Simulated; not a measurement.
A series of calculations on SiNH₆Cl

**1. Relaxation**

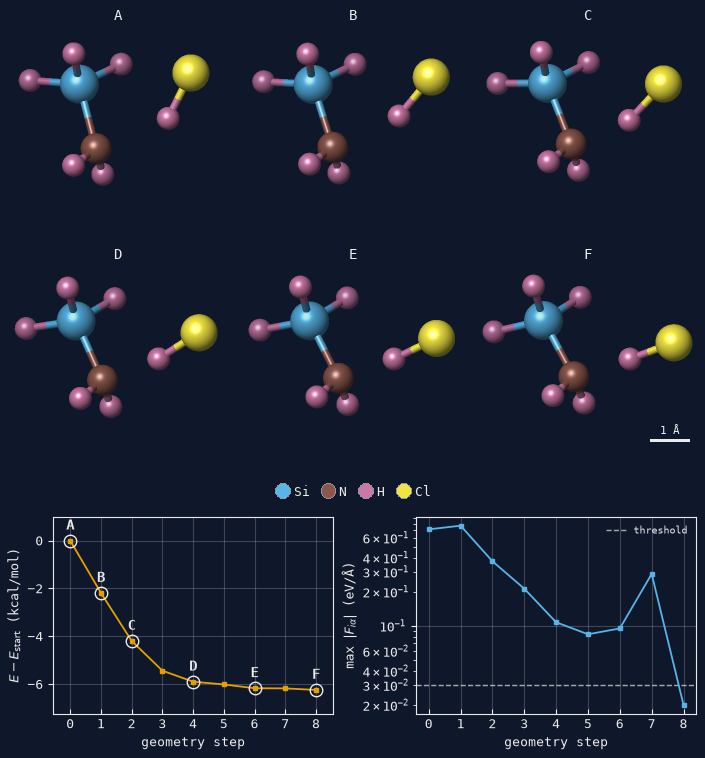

Frames of a relaxation of SiNH6Cl, marked on the history of the run. A ball-and-stick model, seen at a tilt.

The run was meant to prepare an end point of a later path (reaction) calculation, from a guessed geometry; whether the relaxed structure still is that end point isn't judged here.

The calculation used RKS B3LYP-D4/cc-pVDZ. (no spin polarisation; force threshold 0.03 eV/Å; at most 50 steps)

### What happens along the run?

Over 8 geometry steps the energy falls by 6.24 kcal/mol. Largest force component: 0.71 eV/Å at the start, 0.02 eV/Å at the end. The largest move after the best rigid fit is that of the Cl atom, 0.92 Å. By element the largest moves are Cl 0.92 Å, H 0.42 Å, N 0.36 Å, Si 0.20 Å. Some distances before and after: Cl–H 1.341 → 1.356 Å, N–Si 1.800 → 1.791 Å, H–Si 1.503 → 1.498 Å, H–N 1.018 → 1.023 Å. Among the angles between lasting bonds that change: Si–N–H 117.6° → 114.3°, H–N–H 109.2° → 107.1°. The run took 25 s on 1 thread of Arm Neoverse V2 (shared host), peak memory 0.15 GiB. From step 0 to 1: the Cl atom moves most (0.20 Å), energy −2.19 kcal/mol. From step 1 to 2: the Cl atom moves most (0.19 Å), energy −2.01 kcal/mol. From step 2 to 4: the Cl atom moves most (0.32 Å), energy −1.70 kcal/mol. From step 4 to 6: the Cl atom moves most (0.17 Å), energy −0.27 kcal/mol. From step 6 to 8: the Cl atom moves most (0.14 Å), energy −0.07 kcal/mol.

```
step  E − E(0), kcal/mol  largest force component, eV/Å
   0                0.00                         0.7133
   1               -2.19                         0.7676
   2               -4.19                         0.3724
   3               -5.44                         0.2131
   4               -5.90                         0.1077
   5               -6.01                         0.0844
   6               -6.17                         0.0950
   7               -6.18                         0.2878
   8               -6.24                         0.0201
```

Limits of the set-up: the start holds two separate molecules, 2.2 Å apart at their closest, whose relative position is a soft coordinate.

**2. Relaxation**

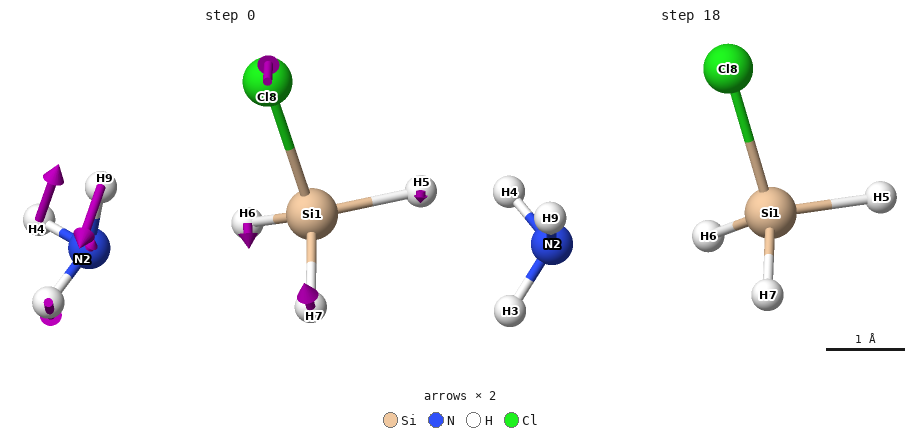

The structure of SiNH₆Cl before (left) and after (right) a relaxation, at one scale. The purple arrows give the displacements, 2 times their true length.

The picture is a ball-and-stick view, seen at a tilt.

The run was meant to prepare an end point of a later path (reaction) calculation, from a guessed geometry; whether the relaxed structure still is that end point isn't judged here.

Theory: RKS B3LYP-D4/cc-pVDZ.

The input:
```yaml
crystal:
  periodic: [false, false, false]
  atoms:
    - { symbol: Si, position_ang: [0.439212, -0.273079, -0.470386] }
    - { symbol: "N", position_ang: [-0.277287, -0.201122, 2.463422] }
    - { symbol: H, position_ang: [-1.107491, -0.398138, 3.03039] }
    - { symbol: H, position_ang: [0.230274, 0.533328, 2.967001] }
    - { symbol: H, position_ang: [0.876666, -0.302785, -1.901793] }
    - { symbol: H, position_ang: [0.601382, 1.108054, 0.051287] }
    - { symbol: H, position_ang: [-0.940737, -0.812867, -0.367619] }
    - { symbol: Cl, position_ang: [1.805523, -1.581789, 0.501199] }
    - { symbol: H, position_ang: [0.329658, -1.041503, 2.539799] }
basis:
  gaussian: { orbitals: cc-pVDZ }
hamiltonian:
  xc: b3lyp
  dispersion: d4
relax:
  f_tol: 0.03
  max_steps: 50
```

Run as
```bash
dft run input.yaml --threads 1 --pin off --max-ram 2048MiB --backend cpu --events-out ev --progress --plain --runs-dir out
```

Describe what moved and what it gained.

Answer. H9 moves most after the best rigid fit: 0.55 Å. Largest moves by element: H 0.55 Å, Cl 0.35 Å, N 0.08 Å, Si 0.03 Å. Near-neighbour distances that change, for instance: N2–H9 1.039 → 1.024 Å, Si1–Cl8 2.127 → 2.114 Å. After 15 accepted moves (18 points after the start) the energy has fallen by 0.74 kcal/mol. Largest force component: 0.53 eV/Å at the start, 0.013 eV/Å at the end. The line search rejected the trial steps at points 9, 10, 12 of the run, counted from 0. The forces were under the threshold at step 11 (counted from 0), but the run went on from there.

Limits of the set-up: the start holds two separate molecules, 2.6 Å apart at their closest, whose relative position is a soft coordinate.

**3. Path**

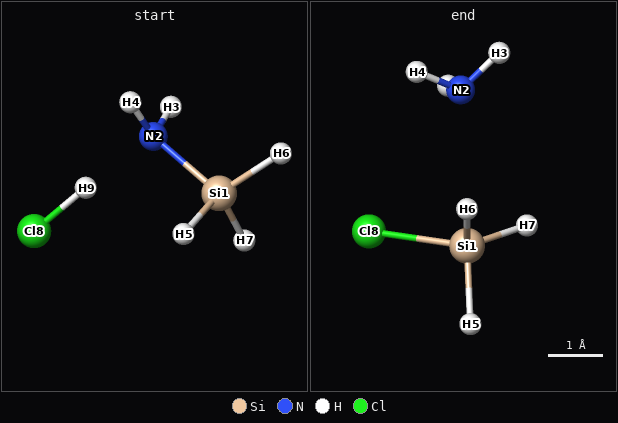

The two relaxed end points of a path for SiNH$_{6}$Cl. The picture is a ball-and-stick view, seen at a tilt.

These are results of RKS B3LYP-D4/cc-pVDZ, not measurements.

Set-up: 5 movable images; climbing image; force threshold 0.03 eV/Å; iteration limit 60.

Start:
```xyz
9

Si   -0.1510    0.2861    0.0559
N     0.1207   -0.1641    1.7675
H    -0.7367   -0.3348    2.2986
H     0.6742    0.5124    2.2990
H     1.1961    0.4371   -0.5631
H    -0.9166    1.5646   -0.0987
H    -0.9222   -0.8311   -0.5588
Cl    1.6919   -2.8032    1.7946
H     1.0007   -1.6368    1.8183
```

End:
```xyz
9

Si    0.4787   -0.1064   -0.4339
N    -0.2692   -0.4503    2.4325
H    -1.1583   -0.2237    2.8865
H     0.4506    0.0304    2.9790
H     0.8533    0.0647   -1.8744
H     0.3438    1.2385    0.1827
H    -0.7538   -0.9324   -0.3610
Cl    2.1247   -1.1444    0.3916
H    -0.1127   -1.4461    2.6104
```

What barrier does the band find between them, and by what path?

Answer. The highest point, image 3, lies 0.34 eV above the start and 0.65 eV above the end; the end is at −0.30 eV relative to the start. Breaking: Cl8–H9 (1.36 → 2.00 at the top → 3.17 Å), Si1–N2 (1.79 → 1.93 at the top → 2.98 Å). Forming: N2–H9 (1.72 → 1.06 at the top → 1.02 Å), Si1–Cl8 (4.00 → 2.67 at the top → 2.11 Å). The band is converged.

Energies of the converged images:

```csv
image,path (Å),E (eV)
0,0.00,0.000
1,0.59,0.033
2,1.18,0.248
3,1.77,0.343
4,2.76,0.290
5,3.74,-0.102
6,4.72,-0.304
```

The geometry at the top of the path:

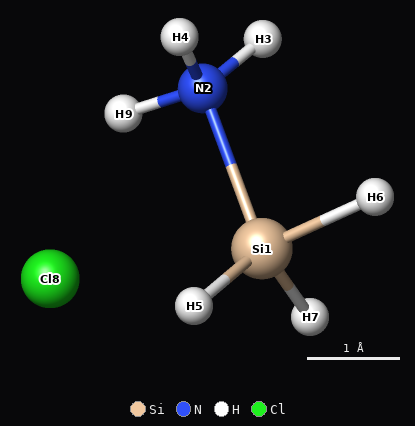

The run took 3.9 min on 1 thread of Arm Neoverse V2 (shared host), peak memory 0.16 GiB.
